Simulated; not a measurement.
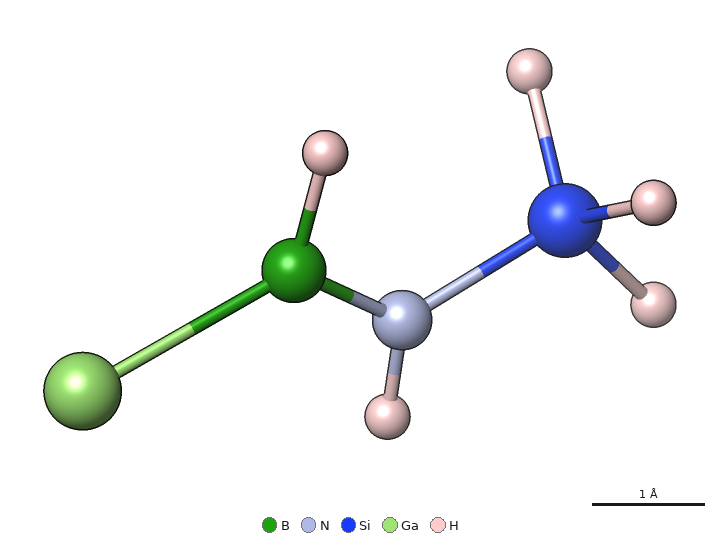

Starting geometry of the run.

The calculation was set up as follows.

```yaml
crystal:
  periodic: [false, false, false]
  atoms:
    - {symbol: B, position_ang: [-0.217734, 1.423057, 0.062995]}
    - {symbol: N, position_ang: [-0.505448, 0.105478, -0.336361]}
    - {symbol: Si, position_ang: [0.487812, -1.257005, 0.130952]}
    - {symbol: Ga, position_ang: [-1.436264, 3.221813, -0.490871]}
    - {symbol: H, position_ang: [0.777203, 1.512914, 0.755759]}
    - {symbol: H, position_ang: [-1.311382, -0.083814, -0.914828]}
    - {symbol: H, position_ang: [1.873176, -1.089245, -0.373570]}
    - {symbol: H, position_ang: [-0.105108, -2.488346, -0.459294]}
    - {symbol: H, position_ang: [0.526145, -1.391054, 1.608218]}
basis:
  gaussian: {orbitals: "6-31G*"}
hamiltonian: {xc: {name: PBE}, dispersion: d4}
md: {timestep: 2 fs, n_steps: 20, ensemble: nve, temperature: 700, initial_velocities: maxwell_boltzmann, seed: 967}
```

It was started with:

```sh
dft run in.yaml --threads 2 --pin off --events-out ev --progress --plain --max-ram 4352MiB
```

Output (its end):

```
mean field -62479.98574172 eV, -2296.0971255526 hartree, gradient 2.5e-5 eV, S^2 0.000000; 1 other end points of the search recorded, 0 dependent functions left out
the calculation of the forces begins
reference -62479.98578774 eV, -2296.0971272441 hartree; 31, 31 occupied and 63, 63 virtual orbitals, 1139 factors
md step    20: t =    40.00 fs  T =   495.3 K  F+E_penalty+E_count = -62480.18756665 eV  E_kin = 0.448182 eV  conserved = -62479.73938454 eV  (30 SCF iters, 7 dispersion substeps)
Total energy: -62480.18761268 eV, -2296.1045441738 hartree
Atom 0 at    -0.536589     1.296192    -0.065805 Å, force     0.247354    -0.993404    -0.215563 eV/Å
Atom 1 at    -0.501611    -0.117808    -0.389685 Å, force    -1.692162     1.538393    -0.511988 eV/Å
Atom 2 at     0.584506    -1.334627     0.181782 Å, force     0.185453    -1.122649    -0.735164 eV/Å
Atom 3 at    -1.428805     3.325236    -0.479545 Å, force    -0.058982    -0.214112    -0.055032 eV/Å
Atom 4 at     0.381107     1.594384     0.688123 Å, force     0.188907     0.033626     0.204276 eV/Å
Atom 5 at    -1.255396    -0.469115    -1.011114 Å, force     0.402910     0.227588     0.296831 eV/Å
Atom 6 at     1.876917    -1.195669    -0.476587 Å, force     0.805420     0.113464    -0.331045 eV/Å
Atom 7 at     0.085017    -2.708627    -0.264524 Å, force    -0.061128     0.380330     0.255858 eV/Å
Atom 8 at     0.828458    -1.288269     1.603003 Å, force    -0.017772     0.036764     1.091826 eV/Å
Dipole moment:    -0.149982    -0.337765    -0.102758 e Å
```

Self-consistency was reached.

The run behind this (9 atoms in its input) took 44 s (wall time) on 2 threads of Arm Neoverse V1. The host was shared, so the time is rough. The program was a development build.
